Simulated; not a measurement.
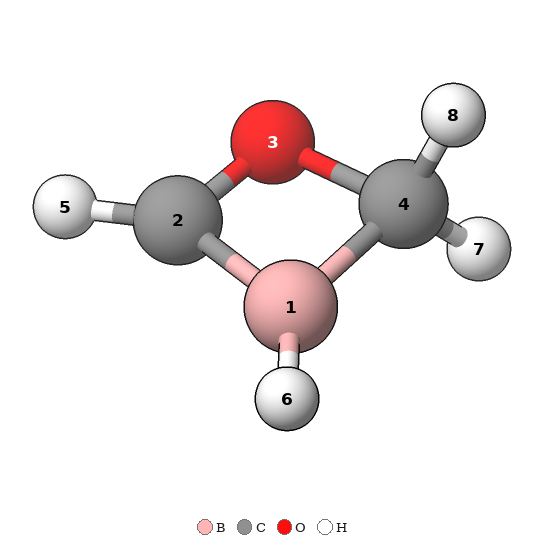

The atoms are numbered. State: charge +1, singlet. Computed geometry: PBE0-D4/def2-TZVP optimisation. No frequency run is at hand to confirm it as a minimum.

Which atoms are bonded, and how long are the bonds?

| bond | length (Å) |
| --- | --- |
| B1–C2 | 1.628 |
| B1–C4 | 1.585 |
| B1–H6 | 1.178 |
| C2–O3 | 1.256 |
| C2–H5 | 1.092 |
| O3–C4 | 1.542 |
| C4–H7 | 1.091 |
| C4–H8 | 1.091 |

Timing: the PBE0-D4/def2-TZVP run behind this (8 atoms in its input) took 17 s of wall time on 2 threads of Intel Xeon Platinum 8259CL. The host was shared, and the program was a development build.
